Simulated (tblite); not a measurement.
**Geometry relaxation, with input and output: C3H11BFSi2 (charge −1)**

System: C3H11BFSi2, charge −1.
Method: GFN2-xTB geometry optimisation, gas phase (tblite 0.8.0).

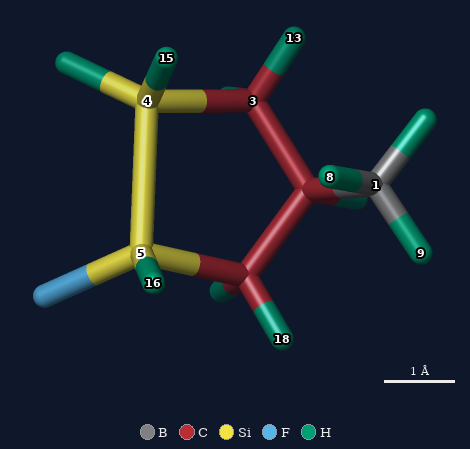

Fig. 1: The input geometry (stick view, seen on its broad side; atoms are numbered from 1 in the order of the input).

### Input file
```
{"job": {"xc": "GFN2-xTB", "basis": "xTB", "kind": "relax"}, "charge": -1, "multiplicity": 1}
B      1.769000    -0.215300     0.870900
C      0.820400    -0.526500    -0.424900
C      0.418900     0.755200    -1.158900
Si    -1.054300     1.563900    -0.320700
Si    -1.763000    -0.281200     0.653000
F     -3.279000    -0.742200     0.057400
C     -0.411000    -1.376500    -0.039600
H      1.170500     0.438800     1.680400
H      2.117300    -1.235200     1.380300
H      2.724400     0.391600     0.534000
H      1.451500    -1.137500    -1.105900
H      0.086200     0.486800    -2.189900
H      1.244800     1.482900    -1.231600
H     -2.009500     2.099900    -1.286000
H     -0.609700     2.534600     0.700400
H     -1.716900    -0.187100     2.124300
H     -0.807200    -1.862200    -0.949400
H     -0.161100    -2.183700     0.694600
```

The first line tells a small driver script what to run in tblite; the rest is the geometry in Å.

Launch command:
```bash
OMP_NUM_THREADS=1 python <driver script> task.json out
```

### What the program printed
```
step      E/eV     max force
  0    -590.12657    1.087
  1    -590.21627    0.632
  2    -590.29347    0.637
  3    -590.35158    0.735
  4    -590.41797    0.569
  5    -590.45891    0.617
  6    -590.49815    0.501
  7    -590.53447    0.547
  8    -590.55957    0.459
  9    -590.57515    0.266
 10    -590.58331    0.216
 11    -590.58786    0.204
 12    -590.59286    0.206
 13    -590.59788    0.180
 14    -590.60240    0.143
 15    -590.60547    0.132
 16    -590.60764    0.114
 17    -590.61014    0.143
 18    -590.61388    0.183
 19    -590.61855    0.185
 20    -590.62248    0.169
 21    -590.62490    0.133
 22    -590.62677    0.096
 23    -590.62905    0.134
 24    -590.63213    0.143
 25    -590.63520    0.115
 26    -590.63754    0.111
 27    -590.63935    0.131
 28    -590.64119    0.130
 29    -590.64330    0.122
 30    -590.64516    0.087
 31    -590.64649    0.097
 32    -590.64763    0.090
 33    -590.64883    0.115
 34    -590.64993    0.121
 35    -590.65066    0.074
 36    -590.65104    0.045
 37    -590.65127    0.038
 38    -590.65152    0.050
 39    -590.65175    0.047
 40    -590.65196    0.037
 41    -590.65214    0.032
 42    -590.65232    0.032
 43    -590.65248    0.037
 44    -590.65263    0.028
 45    -590.65274    0.022
 46    -590.65283    0.019
 47    -590.65290    0.022
 48    -590.65296    0.017
 49    -590.65300    0.014
 50    -590.65303    0.014
 51    -590.65305    0.015
 52    -590.65307    0.013
 53    -590.65309    0.013
 54    -590.65311    0.009
 55    -590.65313    0.012
 56    -590.65314    0.010
 57    -590.65315    0.009
 58    -590.65316    0.008
 59    -590.65318    0.009
 60    -590.65319    0.008
 61    -590.65319    0.005
 62    -590.65320    0.005
 63    -590.65320    0.004
 64    -590.65320    0.007
 65    -590.65321    0.006
 66    -590.65321    0.004
 67    -590.65321    0.003
```

### Trajectory as extended XYZ (Å, eV, eV/Å), 12 frames, from step=0 to step=67
```
18
Properties=species:S:1:pos:R:3:forces:R:3 step=0 energy=-590.12657
B     1.7690   -0.2153    0.8709   -0.3350   0.0190   0.0780
C     0.8204   -0.5265   -0.4249    0.2940  -0.3430   0.2870
C     0.4189    0.7552   -1.1589   -0.1780  -0.0730  -0.6910
Si   -1.0543    1.5639   -0.3207    0.4850   0.9540   0.1930
Si   -1.7630   -0.2812    0.6530   -0.5200  -0.5810   0.6630
F    -3.2790   -0.7422    0.0574    0.5540  -0.0280   0.5690
C    -0.4110   -1.3765   -0.0396    0.0560  -0.6510  -0.1260
H     1.1705    0.4388    1.6804   -0.4330   0.3280   0.3890
H     2.1173   -1.2352    1.3803    0.1530  -0.5690   0.2560
H     2.7244    0.3916    0.5340    0.7080   0.4250  -0.2880
H     1.4515   -1.1375   -1.1059   -0.3570   0.1400  -0.0280
H     0.0862    0.4868   -2.1899    0.3130   0.2470   0.1540
H     1.2448    1.4829   -1.2316   -0.0990  -0.5680  -0.1040
H    -2.0095    2.0999   -1.2860   -0.0800   0.5070  -0.2390
H    -0.6097    2.5346    0.7004   -0.2230   0.2010  -0.3570
H    -1.7169   -0.1871    2.1243   -0.5160  -0.3630  -0.1540
H    -0.8072   -1.8622   -0.9494    0.0340  -0.1820   0.1180
H    -0.1611   -2.1837    0.6946    0.1430   0.5370  -0.7200
18
Properties=species:S:1:pos:R:3:forces:R:3 step=6 energy=-590.49815
B     1.7728   -0.2012    0.9078   -0.2120  -0.0430  -0.2400
C     0.8077   -0.5348   -0.4184    0.1380  -0.0700  -0.0750
C     0.3960    0.7301   -1.1863    0.1110   0.1850  -0.2270
Si   -1.0358    1.6143   -0.3142    0.1310   0.2120  -0.0060
Si   -1.7212   -0.2808    0.6982   -0.1870  -0.1240   0.2260
F    -3.2232   -0.7868    0.1954    0.0080  -0.0540   0.1550
C    -0.4204   -1.3944   -0.0797    0.1550  -0.2150   0.1210
H     1.1068    0.4780    1.7285    0.2410  -0.2030  -0.2360
H     2.1273   -1.2787    1.4182   -0.1090   0.4010  -0.0620
H     2.7791    0.4284    0.5192   -0.3910  -0.1870   0.2520
H     1.4022   -1.1338   -1.1261    0.1550  -0.0220   0.0060
H     0.1237    0.5045   -2.2343   -0.1220  -0.0950   0.1480
H     1.2717    1.3698   -1.2625    0.1490   0.1490   0.0290
H    -1.9787    2.2268   -1.2995    0.1710   0.0920   0.1090
H    -0.6410    2.6635    0.6464   -0.0720   0.0660  -0.2660
H    -1.8739   -0.3046    2.1543   -0.1440  -0.1780  -0.0300
H    -0.8155   -1.9224   -0.9667   -0.0060   0.1900   0.0570
H    -0.0863   -2.1716    0.6078   -0.0150  -0.1040   0.0390
18
Properties=species:S:1:pos:R:3:forces:R:3 step=12 energy=-590.59286
B     1.7363   -0.2044    0.8814    0.1730   0.0370   0.1050
C     0.8150   -0.5444   -0.4405    0.0640   0.0300   0.0030
C     0.4164    0.7345   -1.2019   -0.0120  -0.0050   0.0310
Si   -1.0037    1.6216   -0.3068   -0.1000  -0.0590   0.0100
Si   -1.7074   -0.2939    0.7332    0.0500   0.1190   0.0010
F    -3.2155   -0.8179    0.2670   -0.0360  -0.0290  -0.0440
C    -0.4050   -1.4038   -0.0712    0.0390   0.0280  -0.0250
H     1.1026    0.4646    1.7009   -0.1560   0.0180  -0.0740
H     2.1045   -1.2386    1.4243   -0.0740  -0.0110  -0.0170
H     2.7365    0.4238    0.5499   -0.0750   0.0150  -0.0120
H     1.4256   -1.1394   -1.1388    0.0230  -0.0390  -0.0110
H     0.1078    0.4959   -2.2316   -0.0320   0.0050  -0.0120
H     1.3031    1.3660   -1.2792   -0.0210   0.0100  -0.0460
H    -1.9297    2.2883   -1.2839    0.1250  -0.1020   0.0720
H    -0.6553    2.7383    0.5798    0.0750   0.0550  -0.0140
H    -1.9520   -0.3863    2.1720    0.0460  -0.0600   0.0570
H    -0.8248   -1.8996   -0.9587   -0.0820   0.0240  -0.0530
H    -0.0631   -2.1982    0.5923   -0.0070  -0.0370   0.0290
18
Properties=species:S:1:pos:R:3:forces:R:3 step=18 energy=-590.61388
B     1.7341   -0.1962    0.8885   -0.1070  -0.0210  -0.0960
C     0.8344   -0.5467   -0.4442   -0.1580  -0.0240  -0.0900
C     0.4177    0.7316   -1.2010    0.0500  -0.0830   0.0370
Si   -0.9881    1.6184   -0.2796    0.0910  -0.1060  -0.0020
Si   -1.6970   -0.2927    0.7562    0.1290  -0.0260  -0.0050
F    -3.2004   -0.8259    0.2706    0.0240   0.0260  -0.0140
C    -0.3952   -1.3976   -0.0742   -0.0740   0.0530   0.0020
H     1.0352    0.4676    1.6583   -0.0450   0.0490   0.0640
H     2.0759   -1.2329    1.4330    0.0220   0.0210   0.0730
H     2.7177    0.4440    0.5619    0.0380   0.0400   0.0630
H     1.4423   -1.1504   -1.1412   -0.0160   0.0380   0.0060
H     0.0870    0.4924   -2.2243   -0.0320  -0.0160   0.0120
H     1.2959    1.3717   -1.3040   -0.0020  -0.0160  -0.0150
H    -1.8844    2.2638   -1.2724   -0.0980   0.0060  -0.0740
H    -0.6219    2.7697    0.5496    0.0760   0.0540   0.0790
H    -1.9440   -0.4353    2.1931    0.0390  -0.0160   0.0100
H    -0.8494   -1.8677   -0.9638    0.0600   0.0240   0.0170
H    -0.0684   -2.2075    0.5817    0.0040  -0.0030  -0.0680
18
Properties=species:S:1:pos:R:3:forces:R:3 step=24 energy=-590.63213
B     1.6989   -0.1852    0.8858   -0.0480   0.0430   0.1230
C     0.8282   -0.5557   -0.4586    0.1120   0.0320   0.0650
C     0.4200    0.7175   -1.2089   -0.0570   0.0730  -0.0510
Si   -0.9541    1.6202   -0.2597    0.0110   0.1170   0.0420
Si   -1.6586   -0.2870    0.7863   -0.0680  -0.0560  -0.0110
F    -3.1613   -0.8098    0.2709    0.0340   0.0690   0.0470
C    -0.4001   -1.3960   -0.0877    0.0680  -0.0590  -0.0340
H     0.9598    0.4844    1.6390    0.0420  -0.0430  -0.0420
H     2.0470   -1.1993    1.4698   -0.0460   0.0060   0.0190
H     2.6883    0.4708    0.6067   -0.0340   0.0340  -0.0190
H     1.4436   -1.1554   -1.1504    0.0110  -0.0230   0.0000
H     0.0509    0.4793   -2.2192    0.0210  -0.0110  -0.0230
H     1.2973    1.3548   -1.3349    0.0190  -0.0570  -0.0430
H    -1.8758    2.2260   -1.2707   -0.0110   0.0140   0.0750
H    -0.5562    2.7940    0.5467   -0.0310  -0.1150  -0.0790
H    -1.9079   -0.4880    2.2173    0.0370   0.0140  -0.0190
H    -0.8609   -1.8394   -0.9830   -0.0510  -0.0110  -0.0340
H    -0.0678   -2.2250    0.5392   -0.0100  -0.0290  -0.0150
18
Properties=species:S:1:pos:R:3:forces:R:3 step=30 energy=-590.64516
B     1.6645   -0.1660    0.9076    0.0510  -0.0280  -0.0650
C     0.8373   -0.5569   -0.4625   -0.0140  -0.0370   0.0030
C     0.4202    0.7103   -1.2253    0.0280  -0.0530  -0.0130
Si   -0.9297    1.6171   -0.2464   -0.0200  -0.0260  -0.0420
Si   -1.6224   -0.2972    0.7978   -0.0320   0.0630   0.0180
F    -3.1403   -0.7651    0.2914   -0.0620  -0.0060   0.0160
C    -0.3900   -1.4070   -0.1103   -0.0450  -0.0030   0.0000
H     0.9064    0.4953    1.6297   -0.0630   0.0390   0.0350
H     2.0003   -1.1696    1.5167    0.0100   0.0220  -0.0270
H     2.6447    0.5109    0.6418    0.0010  -0.0300   0.0230
H     1.4605   -1.1557   -1.1498    0.0670   0.0140   0.0500
H     0.0280    0.4617   -2.2241    0.0020  -0.0450  -0.0190
H     1.3088    1.3225   -1.3863   -0.0160   0.0400   0.0030
H    -1.8858    2.2139   -1.2285   -0.0110   0.0270   0.0340
H    -0.5072    2.7881    0.5290    0.0140   0.0350   0.0350
H    -1.8566   -0.5211    2.2253    0.0240   0.0060   0.0230
H    -0.8786   -1.8159   -1.0089    0.0430  -0.0120  -0.0510
H    -0.0688   -2.2590    0.4912    0.0220  -0.0070  -0.0250
18
Properties=species:S:1:pos:R:3:forces:R:3 step=36 energy=-590.65104
B     1.6525   -0.1585    0.9128   -0.0070   0.0090   0.0100
C     0.8390   -0.5598   -0.4604   -0.0010   0.0150  -0.0050
C     0.4211    0.6987   -1.2376   -0.0010  -0.0050   0.0080
Si   -0.9221    1.6139   -0.2503   -0.0130  -0.0250  -0.0050
Si   -1.6210   -0.2965    0.7974    0.0340  -0.0220  -0.0190
F    -3.1544   -0.7434    0.3119   -0.0030  -0.0160   0.0310
C    -0.3935   -1.4124   -0.1239    0.0180   0.0210  -0.0110
H     0.8808    0.5025    1.6297    0.0040   0.0110   0.0070
H     1.9881   -1.1572    1.5259    0.0050  -0.0080   0.0000
H     2.6339    0.5186    0.6566   -0.0120  -0.0060   0.0050
H     1.4891   -1.1545   -1.1260   -0.0230  -0.0090   0.0000
H     0.0285    0.4360   -2.2334   -0.0060  -0.0140   0.0100
H     1.3044    1.3177   -1.4060   -0.0140   0.0040   0.0030
H    -1.9001    2.2265   -1.1987    0.0080   0.0150  -0.0220
H    -0.4909    2.7821    0.5291    0.0200   0.0000   0.0080
H    -1.8258   -0.5229    2.2308    0.0030  -0.0010  -0.0260
H    -0.8700   -1.8122   -1.0346    0.0190   0.0200   0.0030
H    -0.0684   -2.2723    0.4651   -0.0300   0.0120   0.0010
18
Properties=species:S:1:pos:R:3:forces:R:3 step=42 energy=-590.65232
B     1.6482   -0.1559    0.9168   -0.0160   0.0150   0.0210
C     0.8413   -0.5584   -0.4586   -0.0080   0.0040  -0.0010
C     0.4195    0.6957   -1.2394   -0.0060   0.0080   0.0030
Si   -0.9237    1.6124   -0.2523    0.0180   0.0100  -0.0050
Si   -1.6174   -0.2988    0.7940   -0.0180   0.0040   0.0000
F    -3.1570   -0.7464    0.3300   -0.0100  -0.0200  -0.0010
C    -0.3917   -1.4103   -0.1298   -0.0100  -0.0040   0.0000
H     0.8741    0.5081    1.6326    0.0200  -0.0230  -0.0110
H     1.9845   -1.1549    1.5286   -0.0060  -0.0070   0.0140
H     2.6282    0.5205    0.6637    0.0180   0.0170  -0.0020
H     1.4907   -1.1566   -1.1215    0.0060   0.0110  -0.0060
H     0.0251    0.4238   -2.2322    0.0010   0.0090   0.0060
H     1.2986    1.3195   -1.4113   -0.0050  -0.0070  -0.0110
H    -1.8970    2.2343   -1.1998    0.0090   0.0080  -0.0170
H    -0.4790    2.7762    0.5288    0.0000  -0.0170  -0.0070
H    -1.8150   -0.5264    2.2258    0.0120  -0.0020   0.0230
H    -0.8618   -1.8033   -1.0458   -0.0080   0.0010  -0.0050
H    -0.0764   -2.2734    0.4588    0.0020  -0.0080  -0.0030
18
Properties=species:S:1:pos:R:3:forces:R:3 step=48 energy=-590.65296
B     1.6469   -0.1537    0.9205    0.0020  -0.0090  -0.0060
C     0.8409   -0.5566   -0.4569    0.0020  -0.0020   0.0000
C     0.4181    0.6952   -1.2400   -0.0030   0.0070  -0.0050
Si   -0.9240    1.6124   -0.2554   -0.0100   0.0050   0.0120
Si   -1.6203   -0.2996    0.7937   -0.0060   0.0020   0.0020
F    -3.1613   -0.7570    0.3401    0.0110  -0.0040   0.0030
C    -0.3934   -1.4089   -0.1325   -0.0020  -0.0030   0.0010
H     0.8741    0.5069    1.6344   -0.0090   0.0100   0.0110
H     1.9804   -1.1538    1.5340    0.0040   0.0050  -0.0040
H     2.6282    0.5246    0.6684   -0.0030  -0.0080   0.0030
H     1.4919   -1.1526   -1.1202    0.0070  -0.0020   0.0040
H     0.0218    0.4205   -2.2308   -0.0020  -0.0020  -0.0070
H     1.2957    1.3189   -1.4175    0.0090  -0.0010  -0.0010
H    -1.8894    2.2413   -1.2077    0.0090   0.0010  -0.0010
H    -0.4715    2.7708    0.5282   -0.0080  -0.0060  -0.0010
H    -1.8053   -0.5289    2.2285    0.0060   0.0080  -0.0070
H    -0.8609   -1.7976   -1.0517   -0.0110   0.0020   0.0010
H    -0.0809   -2.2753    0.4531    0.0050  -0.0020  -0.0030
18
Properties=species:S:1:pos:R:3:forces:R:3 step=54 energy=-590.65311
B     1.6454   -0.1535    0.9215    0.0060  -0.0030  -0.0030
C     0.8402   -0.5560   -0.4570    0.0040  -0.0020   0.0050
C     0.4175    0.6957   -1.2408    0.0050  -0.0070   0.0000
Si   -0.9253    1.6121   -0.2556    0.0030   0.0010  -0.0070
Si   -1.6207   -0.2999    0.7932    0.0040  -0.0020   0.0030
F    -3.1606   -0.7623    0.3431    0.0020  -0.0020   0.0010
C    -0.3941   -1.4089   -0.1334    0.0030   0.0000  -0.0010
H     0.8734    0.5081    1.6372    0.0000  -0.0010  -0.0030
H     1.9808   -1.1534    1.5342   -0.0080   0.0010  -0.0020
H     2.6280    0.5229    0.6697   -0.0070   0.0010   0.0000
H     1.4937   -1.1518   -1.1184   -0.0050   0.0010   0.0020
H     0.0209    0.4202   -2.2316    0.0000   0.0010   0.0000
H     1.2962    1.3180   -1.4191   -0.0020   0.0020   0.0020
H    -1.8852    2.2442   -1.2107   -0.0010   0.0000  -0.0010
H    -0.4731    2.7685    0.5295   -0.0040   0.0040   0.0070
H    -1.8009   -0.5256    2.2285    0.0000   0.0060   0.0030
H    -0.8643   -1.7957   -1.0523    0.0010   0.0000  -0.0010
H    -0.0807   -2.2762    0.4504   -0.0010   0.0000  -0.0040
18
Properties=species:S:1:pos:R:3:forces:R:3 step=60 energy=-590.65319
B     1.6447   -0.1540    0.9215   -0.0060   0.0050   0.0010
C     0.8406   -0.5565   -0.4569   -0.0030   0.0010  -0.0060
C     0.4181    0.6950   -1.2411    0.0000   0.0020   0.0020
Si   -0.9247    1.6124   -0.2565   -0.0030  -0.0050   0.0000
Si   -1.6190   -0.2996    0.7940    0.0030   0.0010  -0.0010
F    -3.1580   -0.7662    0.3454   -0.0030   0.0000   0.0020
C    -0.3940   -1.4089   -0.1342    0.0000   0.0010   0.0000
H     0.8722    0.5081    1.6365   -0.0020  -0.0020  -0.0020
H     1.9779   -1.1540    1.5341    0.0030  -0.0030   0.0040
H     2.6262    0.5233    0.6701    0.0050  -0.0010   0.0010
H     1.4942   -1.1526   -1.1174    0.0010  -0.0010  -0.0050
H     0.0209    0.4197   -2.2318    0.0030   0.0010   0.0020
H     1.2962    1.3181   -1.4194    0.0020  -0.0020   0.0000
H    -1.8830    2.2454   -1.2128    0.0000  -0.0010   0.0010
H    -0.4765    2.7681    0.5326   -0.0010   0.0010   0.0000
H    -1.7983   -0.5208    2.2300    0.0000   0.0030   0.0020
H    -0.8654   -1.7938   -1.0534    0.0030   0.0020  -0.0010
H    -0.0810   -2.2776    0.4476   -0.0010  -0.0020   0.0010
18
Properties=species:S:1:pos:R:3:forces:R:3 step=67 energy=-590.65321
B     1.6445   -0.1543    0.9213    0.0000  -0.0010   0.0010
C     0.8408   -0.5567   -0.4574    0.0000   0.0000  -0.0010
C     0.4186    0.6953   -1.2408    0.0000   0.0010  -0.0010
Si   -0.9252    1.6119   -0.2568    0.0010   0.0000   0.0000
Si   -1.6186   -0.2998    0.7943    0.0000   0.0010  -0.0010
F    -3.1579   -0.7675    0.3474    0.0000   0.0000   0.0020
C    -0.3939   -1.4089   -0.1345   -0.0010   0.0010   0.0000
H     0.8710    0.5075    1.6353    0.0010   0.0000  -0.0010
H     1.9775   -1.1541    1.5347    0.0000  -0.0020   0.0010
H     2.6268    0.5225    0.6709    0.0000   0.0010   0.0010
H     1.4939   -1.1524   -1.1191    0.0010  -0.0010   0.0010
H     0.0222    0.4202   -2.2318    0.0000   0.0010  -0.0010
H     1.2971    1.3179   -1.4188    0.0000   0.0020   0.0020
H    -1.8828    2.2451   -1.2135   -0.0010  -0.0020  -0.0010
H    -0.4789    2.7677    0.5333    0.0000   0.0000  -0.0010
H    -1.7973   -0.5173    2.2311    0.0010   0.0000  -0.0010
H    -0.8650   -1.7928   -1.0542   -0.0010  -0.0010   0.0010
H    -0.0815   -2.2781    0.4470    0.0010   0.0000  -0.0020
```

### Summary

```tsv
quantity	value
outcome	converged
total energy	−590.6532 eV
hardware	1 CPU thread, shared host
peak memory	0.18 GiB
```

Timing: the GFN2-xTB geometry optimisation behind this (18 atoms in its input) took 0.41 s of wall time on one thread of Arm Neoverse V2. The machine was shared with other jobs, which can slow a run.
